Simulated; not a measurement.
# AlSiNH8: molecular dynamics (part 1 of 5)

- system: AlSiNH8
- method: RHF/def2-SVP

It belongs to a series of runs on one base structure; here: dynamics from the highest image of the converged band. Figures and captions count atoms from 1; the log counts them from 0 in places.

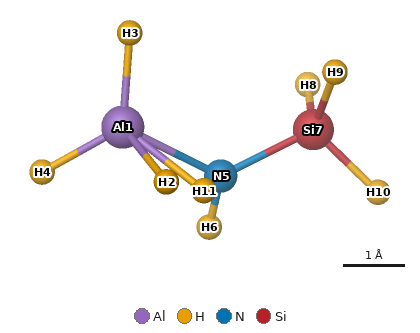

Figure 1. The starting structure (ball-and-stick view, seen at a tilt; atoms are numbered from 1 in the order of the input). Sticks mark near contacts. Bond lengths as drawn: Al–H 1.58 to 1.80 Å, Al–N 1.94 Å, H–N 1.01 Å, H–Si 1.48 Å and N–Si 1.76 Å.

Input file:
```yaml
crystal:
  periodic: [false, false, false]
  atoms:
    - { symbol: Al, position_ang: [0.070255, -0.517607, -0.160623] }
    - { symbol: H, position_ang: [-0.498645, 0.441832, 1.257033] }
    - { symbol: H, position_ang: [1.540924, -0.072859, -0.515388] }
    - { symbol: H, position_ang: [-1.11221, -0.617196, -1.200353] }
    - { symbol: "N", position_ang: [-0.051714, -1.811838, 1.275832] }
    - { symbol: H, position_ang: [-0.893906, -2.366391, 1.229268] }
    - { symbol: Si, position_ang: [1.236053, -2.588217, 2.181142] }
    - { symbol: H, position_ang: [1.895629, -3.660269, 1.398398] }
    - { symbol: H, position_ang: [2.236522, -1.554134, 2.522099] }
    - { symbol: H, position_ang: [0.691161, -3.187726, 3.421476] }
    - { symbol: H, position_ang: [-0.38987, -0.515495, 1.573517] }
basis:
  gaussian: { orbitals: def2-SVP }
hamiltonian:
  xc: hf
md:
  timestep: 0.5
  n_steps: 200
  ensemble: nve
  temperature: 300.0
  initial_velocities: maxwell_boltzmann
  seed: 7555
```

Launch command:
```bash
dft run input.yaml --threads 1 --pin off --max-ram 2048MiB --backend cpu --events-out ev --progress --plain --runs-dir out
```

What the program printed:
```
Engine: dft, aarch64-unknown-linux-gnu
Functional definition: HF
  exchange = exact_x
  correlation = 0
945 factors; integrals over basis functions are off by at most 4.4e-4 eV
mean field evaluation 1: about -16044.3184 eV, gradient 3.0e1 eV
mean field evaluation 2: about -16044.3479 eV, gradient 3.0e1 eV
mean field evaluation 4: about -16046.7193 eV, gradient 3.1e0 eV
mean field evaluation 8: about -16046.7574 eV, gradient 3.7e-4 eV
mean field -16046.75743398 eV, -589.7074588160 hartree, gradient 1.8e-5 eV, S^2 0.000000; 0 other end points of the search recorded, 0 dependent functions left out
the calculation of the forces begins
reference -16046.75743398 eV, -589.7074588160 hartree; 21, 21 occupied and 69, 69 virtual orbitals, 945 factors
md step     0: t =     0.00 fs  T =   300.0 K  F+E_penalty+E_count = -16046.75743398 eV  E_kin = 0.349002 eV  conserved = -16046.40843198 eV  (30 SCF iters)
these checks for a lower state are left out or cut short: starts, cluster_reference, orbital_swaps, neighbouring_geometries, increment
945 factors; integrals over basis functions are off by at most 4.6e-4 eV
mean field evaluation 16: about -16046.7496 eV, gradient 2.7e-5 eV
mean field -16046.74955626 eV, -589.7071693151 hartree, gradient 2.8e-5 eV, S^2 0.000000; 0 other end points of the search recorded, 0 dependent functions left out
the calculation of the forces begins
reference -16046.74955626 eV, -589.7071693151 hartree; 21, 21 occupied and 69, 69 virtual orbitals, 945 factors
md step     1: t =     0.50 fs  T =   293.3 K  F+E_penalty+E_count = -16046.74955626 eV  E_kin = 0.341249 eV  conserved = -16046.40830771 eV  (24 SCF iters)
[... from here on the SCF iterations and repeated set-up lines of each step are left out, up to the last step ...]
md step     2: t =     1.00 fs  T =   274.7 K  F+E_penalty+E_count = -16046.72761612 eV  E_kin = 0.319615 eV  conserved = -16046.40800161 eV  (24 SCF iters)
md step     3: t =     1.50 fs  T =   248.2 K  F+E_penalty+E_count = -16046.69633776 eV  E_kin = 0.288726 eV  conserved = -16046.40761215 eV  (24 SCF iters)
md step     4: t =     2.00 fs  T =   218.8 K  F+E_penalty+E_count = -16046.66176600 eV  E_kin = 0.254505 eV  conserved = -16046.40726086 eV  (24 SCF iters)
md step     5: t =     2.50 fs  T =   191.2 K  F+E_penalty+E_count = -16046.62941400 eV  E_kin = 0.222385 eV  conserved = -16046.40702909 eV  (24 SCF iters)
md step     6: t =     3.00 fs  T =   168.5 K  F+E_penalty+E_count = -16046.60300304 eV  E_kin = 0.196080 eV  conserved = -16046.40692286 eV  (24 SCF iters)
md step     7: t =     3.50 fs  T =   152.5 K  F+E_penalty+E_count = -16046.58433467 eV  E_kin = 0.177445 eV  conserved = -16046.40689006 eV  (24 SCF iters)
md step     8: t =     4.00 fs  T =   143.7 K  F+E_penalty+E_count = -16046.57404150 eV  E_kin = 0.167168 eV  conserved = -16046.40687388 eV  (24 SCF iters)
md step     9: t =     4.50 fs  T =   142.3 K  F+E_penalty+E_count = -16046.57244007 eV  E_kin = 0.165587 eV  conserved = -16046.40685355 eV  (24 SCF iters)
md step    10: t =     5.00 fs  T =   148.7 K  F+E_penalty+E_count = -16046.57987100 eV  E_kin = 0.173023 eV  conserved = -16046.40684750 eV  (25 SCF iters)
md step    11: t =     5.50 fs  T =   162.9 K  F+E_penalty+E_count = -16046.59644474 eV  E_kin = 0.189553 eV  conserved = -16046.40689216 eV  (26 SCF iters)
md step    12: t =     6.00 fs  T =   184.4 K  F+E_penalty+E_count = -16046.62150338 eV  E_kin = 0.214487 eV  conserved = -16046.40701619 eV  (25 SCF iters)
md step    13: t =     6.50 fs  T =   211.4 K  F+E_penalty+E_count = -16046.65318462 eV  E_kin = 0.245960 eV  conserved = -16046.40722454 eV  (31 SCF iters)
md step    14: t =     7.00 fs  T =   241.4 K  F+E_penalty+E_count = -16046.68834468 eV  E_kin = 0.280850 eV  conserved = -16046.40749436 eV  (31 SCF iters)
md step    15: t =     7.50 fs  T =   270.9 K  F+E_penalty+E_count = -16046.72293552 eV  E_kin = 0.315162 eV  conserved = -16046.40777308 eV  (30 SCF iters)
md step    16: t =     8.00 fs  T =   296.4 K  F+E_penalty+E_count = -16046.75283738 eV  E_kin = 0.344852 eV  conserved = -16046.40798537 eV  (29 SCF iters)
md step    17: t =     8.50 fs  T =   315.5 K  F+E_penalty+E_count = -16046.77503449 eV  E_kin = 0.366985 eV  conserved = -16046.40804923 eV  (29 SCF iters)
md step    18: t =     9.00 fs  T =   327.5 K  F+E_penalty+E_count = -16046.78886045 eV  E_kin = 0.380952 eV  conserved = -16046.40790834 eV  (30 SCF iters)
md step    19: t =     9.50 fs  T =   334.6 K  F+E_penalty+E_count = -16046.79680775 eV  E_kin = 0.389234 eV  conserved = -16046.40757412 eV  (30 SCF iters)
md step    20: t =    10.00 fs  T =   341.4 K  F+E_penalty+E_count = -16046.80428050 eV  E_kin = 0.397131 eV  conserved = -16046.40714917 eV  (30 SCF iters)
md step    21: t =    10.50 fs  T =   353.4 K  F+E_penalty+E_count = -16046.81797871 eV  E_kin = 0.411182 eV  conserved = -16046.40679674 eV  (24 SCF iters)
md step    22: t =    11.00 fs  T =   375.4 K  F+E_penalty+E_count = -16046.84341929 eV  E_kin = 0.436767 eV  conserved = -16046.40665257 eV  (31 SCF iters)
md step    23: t =    11.50 fs  T =   409.3 K  F+E_penalty+E_count = -16046.88290051 eV  E_kin = 0.476160 eV  conserved = -16046.40674009 eV  (25 SCF iters)
md step    24: t =    12.00 fs  T =   454.0 K  F+E_penalty+E_count = -16046.93513628 eV  E_kin = 0.528168 eV  conserved = -16046.40696802 eV  (25 SCF iters)
md step    25: t =    12.50 fs  T =   506.7 K  F+E_penalty+E_count = -16046.99663486 eV  E_kin = 0.589433 eV  conserved = -16046.40720172 eV  (24 SCF iters)
md step    26: t =    13.00 fs  T =   564.2 K  F+E_penalty+E_count = -16047.06372925 eV  E_kin = 0.656374 eV  conserved = -16046.40735538 eV  (24 SCF iters)
md step    27: t =    13.50 fs  T =   624.5 K  F+E_penalty+E_count = -16047.13392644 eV  E_kin = 0.726500 eV  conserved = -16046.40742631 eV  (24 SCF iters)
md step    28: t =    14.00 fs  T =   686.4 K  F+E_penalty+E_count = -16047.20601029 eV  E_kin = 0.798540 eV  conserved = -16046.40747002 eV  (24 SCF iters)
md step    29: t =    14.50 fs  T =   749.3 K  F+E_penalty+E_count = -16047.27921902 eV  E_kin = 0.871665 eV  conserved = -16046.40755444 eV  (24 SCF iters)
md step    30: t =    15.00 fs  T =   811.9 K  F+E_penalty+E_count = -16047.35221971 eV  E_kin = 0.944506 eV  conserved = -16046.40771327 eV  (24 SCF iters)
md step    31: t =    15.50 fs  T =   872.2 K  F+E_penalty+E_count = -16047.42257334 eV  E_kin = 1.014647 eV  conserved = -16046.40792637 eV  (23 SCF iters)
md step    32: t =    16.00 fs  T =   927.4 K  F+E_penalty+E_count = -16047.48705665 eV  E_kin = 1.078938 eV  conserved = -16046.40811858 eV  (24 SCF iters)
md step    33: t =    16.50 fs  T =   975.3 K  F+E_penalty+E_count = -16047.54280659 eV  E_kin = 1.134608 eV  conserved = -16046.40819863 eV  (29 SCF iters)
md step    34: t =    17.00 fs  T =  1014.8 K  F+E_penalty+E_count = -16047.58869138 eV  E_kin = 1.180569 eV  conserved = -16046.40812242 eV  (29 SCF iters)
md step    35: t =    17.50 fs  T =  1047.0 K  F+E_penalty+E_count = -16047.62593513 eV  E_kin = 1.217996 eV  conserved = -16046.40793915 eV  (24 SCF iters)
md step    36: t =    18.00 fs  T =  1074.1 K  F+E_penalty+E_count = -16047.65735137 eV  E_kin = 1.249593 eV  conserved = -16046.40775833 eV  (23 SCF iters)
md step    37: t =    18.50 fs  T =  1098.6 K  F+E_penalty+E_count = -16047.68572644 eV  E_kin = 1.278077 eV  conserved = -16046.40764923 eV  (23 SCF iters)
md step    38: t =    19.00 fs  T =  1121.9 K  F+E_penalty+E_count = -16047.71277310 eV  E_kin = 1.305178 eV  conserved = -16046.40759506 eV  (23 SCF iters)
md step    39: t =    19.50 fs  T =  1144.8 K  F+E_penalty+E_count = -16047.73931200 eV  E_kin = 1.331758 eV  conserved = -16046.40755439 eV  (23 SCF iters)
md step    40: t =    20.00 fs  T =  1167.6 K  F+E_penalty+E_count = -16047.76586919 eV  E_kin = 1.358343 eV  conserved = -16046.40752658 eV  (23 SCF iters)
md step    41: t =    20.50 fs  T =  1190.7 K  F+E_penalty+E_count = -16047.79274650 eV  E_kin = 1.385209 eV  conserved = -16046.40753761 eV  (23 SCF iters)
md step    42: t =    21.00 fs  T =  1213.8 K  F+E_penalty+E_count = -16047.81967770 eV  E_kin = 1.412082 eV  conserved = -16046.40759597 eV  (24 SCF iters)
md step    43: t =    21.50 fs  T =  1236.1 K  F+E_penalty+E_count = -16047.84568355 eV  E_kin = 1.437998 eV  conserved = -16046.40768528 eV  (23 SCF iters)
md step    44: t =    22.00 fs  T =  1256.3 K  F+E_penalty+E_count = -16047.86929581 eV  E_kin = 1.461514 eV  conserved = -16046.40778139 eV  (24 SCF iters)
md step    45: t =    22.50 fs  T =  1273.1 K  F+E_penalty+E_count = -16047.88892542 eV  E_kin = 1.481063 eV  conserved = -16046.40786204 eV  (24 SCF iters)
md step    46: t =    23.00 fs  T =  1285.4 K  F+E_penalty+E_count = -16047.90325555 eV  E_kin = 1.495360 eV  conserved = -16046.40789581 eV  (24 SCF iters)
md step    47: t =    23.50 fs  T =  1292.8 K  F+E_penalty+E_count = -16047.91176707 eV  E_kin = 1.503921 eV  conserved = -16046.40784583 eV  (24 SCF iters)
md step    48: t =    24.00 fs  T =  1295.9 K  F+E_penalty+E_count = -16047.91529523 eV  E_kin = 1.507589 eV  conserved = -16046.40770662 eV  (31 SCF iters)
md step    49: t =    24.50 fs  T =  1296.7 K  F+E_penalty+E_count = -16047.91601671 eV  E_kin = 1.508460 eV  conserved = -16046.40755665 eV  (24 SCF iters)
md step    50: t =    25.00 fs  T =  1296.8 K  F+E_penalty+E_count = -16047.91617397 eV  E_kin = 1.508634 eV  conserved = -16046.40754010 eV  (24 SCF iters)
md step    51: t =    25.50 fs  T =  1296.4 K  F+E_penalty+E_count = -16047.91591475 eV  E_kin = 1.508173 eV  conserved = -16046.40774187 eV  (24 SCF iters)
md step    52: t =    26.00 fs  T =  1292.9 K  F+E_penalty+E_count = -16047.91210172 eV  E_kin = 1.504033 eV  conserved = -16046.40806907 eV  (24 SCF iters)
md step    53: t =    26.50 fs  T =  1282.0 K  F+E_penalty+E_count = -16047.89975063 eV  E_kin = 1.491454 eV  conserved = -16046.40829633 eV  (24 SCF iters)
md step    54: t =    27.00 fs  T =  1261.2 K  F+E_penalty+E_count = -16047.87540883 eV  E_kin = 1.467165 eV  conserved = -16046.40824386 eV  (24 SCF iters)
md step    55: t =    27.50 fs  T =  1230.9 K  F+E_penalty+E_count = -16047.83987590 eV  E_kin = 1.431968 eV  conserved = -16046.40790806 eV  (24 SCF iters)
md step    56: t =    28.00 fs  T =  1195.5 K  F+E_penalty+E_count = -16047.79828129 eV  E_kin = 1.390830 eV  conserved = -16046.40745115 eV  (24 SCF iters)
md step    57: t =    28.50 fs  T =  1160.9 K  F+E_penalty+E_count = -16047.75762145 eV  E_kin = 1.350531 eV  conserved = -16046.40709062 eV  (24 SCF iters)
md step    58: t =    29.00 fs  T =  1131.6 K  F+E_penalty+E_count = -16047.72344099 eV  E_kin = 1.316472 eV  conserved = -16046.40696875 eV  (24 SCF iters)
md step    59: t =    29.50 fs  T =  1109.3 K  F+E_penalty+E_count = -16047.69763337 eV  E_kin = 1.290550 eV  conserved = -16046.40708383 eV  (24 SCF iters)
md step    60: t =    30.00 fs  T =  1092.7 K  F+E_penalty+E_count = -16047.67845473 eV  E_kin = 1.271148 eV  conserved = -16046.40730659 eV  (24 SCF iters)
md step    61: t =    30.50 fs  T =  1078.8 K  F+E_penalty+E_count = -16047.66252270 eV  E_kin = 1.255052 eV  conserved = -16046.40747027 eV  (24 SCF iters)
md step    62: t =    31.00 fs  T =  1065.9 K  F+E_penalty+E_count = -16047.64748730 eV  E_kin = 1.240052 eV  conserved = -16046.40743519 eV  (24 SCF iters)
md step    63: t =    31.50 fs  T =  1054.5 K  F+E_penalty+E_count = -16047.63392909 eV  E_kin = 1.226705 eV  conserved = -16046.40722392 eV  (24 SCF iters)
md step    64: t =    32.00 fs  T =  1047.1 K  F+E_penalty+E_count = -16047.62507572 eV  E_kin = 1.218083 eV  conserved = -16046.40699301 eV  (24 SCF iters)
md step    65: t =    32.50 fs  T =  1046.5 K  F+E_penalty+E_count = -16047.62441096 eV  E_kin = 1.217477 eV  conserved = -16046.40693418 eV  (24 SCF iters)
md step    66: t =    33.00 fs  T =  1053.6 K  F+E_penalty+E_count = -16047.63278017 eV  E_kin = 1.225664 eV  conserved = -16046.40711638 eV  (24 SCF iters)
md step    67: t =    33.50 fs  T =  1065.8 K  F+E_penalty+E_count = -16047.64734857 eV  E_kin = 1.239915 eV  conserved = -16046.40743344 eV  (23 SCF iters)
md step    68: t =    34.00 fs  T =  1079.2 K  F+E_penalty+E_count = -16047.66317114 eV  E_kin = 1.255459 eV  conserved = -16046.40771180 eV  (24 SCF iters)
md step    69: t =    34.50 fs  T =  1090.0 K  F+E_penalty+E_count = -16047.67582787 eV  E_kin = 1.267984 eV  conserved = -16046.40784338 eV  (24 SCF iters)
md step    70: t =    35.00 fs  T =  1096.3 K  F+E_penalty+E_count = -16047.68316789 eV  E_kin = 1.275351 eV  conserved = -16046.40781650 eV  (24 SCF iters)
md step    71: t =    35.50 fs  T =  1098.5 K  F+E_penalty+E_count = -16047.68557655 eV  E_kin = 1.277899 eV  conserved = -16046.40767723 eV  (24 SCF iters)
md step    72: t =    36.00 fs  T =  1098.4 K  F+E_penalty+E_count = -16047.68527097 eV  E_kin = 1.277778 eV  conserved = -16046.40749257 eV  (24 SCF iters)
md step    73: t =    36.50 fs  T =  1098.4 K  F+E_penalty+E_count = -16047.68518938 eV  E_kin = 1.277851 eV  conserved = -16046.40733867 eV  (24 SCF iters)
md step    74: t =    37.00 fs  T =  1100.7 K  F+E_penalty+E_count = -16047.68776260 eV  E_kin = 1.280484 eV  conserved = -16046.40727822 eV  (31 SCF iters)
md step    75: t =    37.50 fs  T =  1106.0 K  F+E_penalty+E_count = -16047.69396507 eV  E_kin = 1.286648 eV  conserved = -16046.40731732 eV  (24 SCF iters)
md step    76: t =    38.00 fs  T =  1113.9 K  F+E_penalty+E_count = -16047.70326973 eV  E_kin = 1.295884 eV  conserved = -16046.40738534 eV  (23 SCF iters)
md step    77: t =    38.50 fs  T =  1123.8 K  F+E_penalty+E_count = -16047.71472292 eV  E_kin = 1.307332 eV  conserved = -16046.40739083 eV  (24 SCF iters)
md step    78: t =    39.00 fs  T =  1135.5 K  F+E_penalty+E_count = -16047.72823968 eV  E_kin = 1.320924 eV  conserved = -16046.40731542 eV  (24 SCF iters)
md step    79: t =    39.50 fs  T =  1149.6 K  F+E_penalty+E_count = -16047.74471250 eV  E_kin = 1.337431 eV  conserved = -16046.40728157 eV  (24 SCF iters)
md step    80: t =    40.00 fs  T =  1166.6 K  F+E_penalty+E_count = -16047.76448046 eV  E_kin = 1.357103 eV  conserved = -16046.40737772 eV  (24 SCF iters)
md step    81: t =    40.50 fs  T =  1184.9 K  F+E_penalty+E_count = -16047.78596782 eV  E_kin = 1.378386 eV  conserved = -16046.40758134 eV  (24 SCF iters)
md step    82: t =    41.00 fs  T =  1201.9 K  F+E_penalty+E_count = -16047.80600350 eV  E_kin = 1.398229 eV  conserved = -16046.40777479 eV  (24 SCF iters)
md step    83: t =    41.50 fs  T =  1215.2 K  F+E_penalty+E_count = -16047.82154066 eV  E_kin = 1.413673 eV  conserved = -16046.40786766 eV  (24 SCF iters)
md step    84: t =    42.00 fs  T =  1223.3 K  F+E_penalty+E_count = -16047.83102218 eV  E_kin = 1.423158 eV  conserved = -16046.40786386 eV  (24 SCF iters)
md step    85: t =    42.50 fs  T =  1226.3 K  F+E_penalty+E_count = -16047.83437738 eV  E_kin = 1.426551 eV  conserved = -16046.40782656 eV  (24 SCF iters)
md step    86: t =    43.00 fs  T =  1224.3 K  F+E_penalty+E_count = -16047.83209243 eV  E_kin = 1.424281 eV  conserved = -16046.40781116 eV  (24 SCF iters)
md step    87: t =    43.50 fs  T =  1217.6 K  F+E_penalty+E_count = -16047.82436422 eV  E_kin = 1.416541 eV  conserved = -16046.40782340 eV  (25 SCF iters)
md step    88: t =    44.00 fs  T =  1206.2 K  F+E_penalty+E_count = -16047.81101197 eV  E_kin = 1.403198 eV  conserved = -16046.40781443 eV  (25 SCF iters)
md step    89: t =    44.50 fs  T =  1190.1 K  F+E_penalty+E_count = -16047.79222292 eV  E_kin = 1.384510 eV  conserved = -16046.40771282 eV  (24 SCF iters)
md step    90: t =    45.00 fs  T =  1170.9 K  F+E_penalty+E_count = -16047.76966267 eV  E_kin = 1.362193 eV  conserved = -16046.40746989 eV  (24 SCF iters)
md step    91: t =    45.50 fs  T =  1151.9 K  F+E_penalty+E_count = -16047.74716839 eV  E_kin = 1.340047 eV  conserved = -16046.40712123 eV  (24 SCF iters)
md step    92: t =    46.00 fs  T =  1137.6 K  F+E_penalty+E_count = -16047.73016586 eV  E_kin = 1.323362 eV  conserved = -16046.40680339 eV  (24 SCF iters)
md step    93: t =    46.50 fs  T =  1131.9 K  F+E_penalty+E_count = -16047.72353912 eV  E_kin = 1.316839 eV  conserved = -16046.40669966 eV  (24 SCF iters)
md step    94: t =    47.00 fs  T =  1136.3 K  F+E_penalty+E_count = -16047.72884749 eV  E_kin = 1.321939 eV  conserved = -16046.40690834 eV  (24 SCF iters)
md step    95: t =    47.50 fs  T =  1148.0 K  F+E_penalty+E_count = -16047.74288138 eV  E_kin = 1.335545 eV  conserved = -16046.40733673 eV  (24 SCF iters)
md step    96: t =    48.00 fs  T =  1161.6 K  F+E_penalty+E_count = -16047.75906735 eV  E_kin = 1.351315 eV  conserved = -16046.40775242 eV  (24 SCF iters)
md step    97: t =    48.50 fs  T =  1171.6 K  F+E_penalty+E_count = -16047.77095454 eV  E_kin = 1.362995 eV  conserved = -16046.40795931 eV  (25 SCF iters)
md step    98: t =    49.00 fs  T =  1175.3 K  F+E_penalty+E_count = -16047.77523269 eV  E_kin = 1.367316 eV  conserved = -16046.40791709 eV  (24 SCF iters)
md step    99: t =    49.50 fs  T =  1173.1 K  F+E_penalty+E_count = -16047.77243016 eV  E_kin = 1.364704 eV  conserved = -16046.40772644 eV  (25 SCF iters)
md step   100: t =    50.00 fs  T =  1167.3 K  F+E_penalty+E_count = -16047.76544421 eV  E_kin = 1.357913 eV  conserved = -16046.40753141 eV  (32 SCF iters)
md step   101: t =    50.50 fs  T =  1160.3 K  F+E_penalty+E_count = -16047.75729930 eV  E_kin = 1.349858 eV  conserved = -16046.40744161 eV  (25 SCF iters)
md step   102: t =    51.00 fs  T =  1153.5 K  F+E_penalty+E_count = -16047.74941355 eV  E_kin = 1.341924 eV  conserved = -16046.40748988 eV  (24 SCF iters)
md step   103: t =    51.50 fs  T =  1146.2 K  F+E_penalty+E_count = -16047.74106591 eV  E_kin = 1.333440 eV  conserved = -16046.40762588 eV  (24 SCF iters)
md step   104: t =    52.00 fs  T =  1136.8 K  F+E_penalty+E_count = -16047.73020593 eV  E_kin = 1.322473 eV  conserved = -16046.40773246 eV  (24 SCF iters)
md step   105: t =    52.50 fs  T =  1124.0 K  F+E_penalty+E_count = -16047.71530354 eV  E_kin = 1.307625 eV  conserved = -16046.40767858 eV  (25 SCF iters)
md step   106: t =    53.00 fs  T =  1108.8 K  F+E_penalty+E_count = -16047.69735747 eV  E_kin = 1.289949 eV  conserved = -16046.40740801 eV  (24 SCF iters)
md step   107: t =    53.50 fs  T =  1094.8 K  F+E_penalty+E_count = -16047.68066940 eV  E_kin = 1.273651 eV  conserved = -16046.40701799 eV  (24 SCF iters)
md step   108: t =    54.00 fs  T =  1087.0 K  F+E_penalty+E_count = -16047.67128056 eV  E_kin = 1.264551 eV  conserved = -16046.40672960 eV  (25 SCF iters)
md step   109: t =    54.50 fs  T =  1089.0 K  F+E_penalty+E_count = -16047.67361548 eV  E_kin = 1.266888 eV  conserved = -16046.40672796 eV  (25 SCF iters)
md step   110: t =    55.00 fs  T =  1100.9 K  F+E_penalty+E_count = -16047.68770951 eV  E_kin = 1.280696 eV  conserved = -16046.40701372 eV  (23 SCF iters)
md step   111: t =    55.50 fs  T =  1119.0 K  F+E_penalty+E_count = -16047.70917792 eV  E_kin = 1.301759 eV  conserved = -16046.40741866 eV  (24 SCF iters)
md step   112: t =    56.00 fs  T =  1138.1 K  F+E_penalty+E_count = -16047.73172969 eV  E_kin = 1.323982 eV  conserved = -16046.40774756 eV  (24 SCF iters)
md step   113: t =    56.50 fs  T =  1153.8 K  F+E_penalty+E_count = -16047.75015717 eV  E_kin = 1.342259 eV  conserved = -16046.40789841 eV  (24 SCF iters)
```

The run behind this (11 atoms in its input) took 4.1 min of wall time on one thread of Arm Neoverse V1, with a peak memory of 0.15 GiB. The host was shared, and the program was a development build.
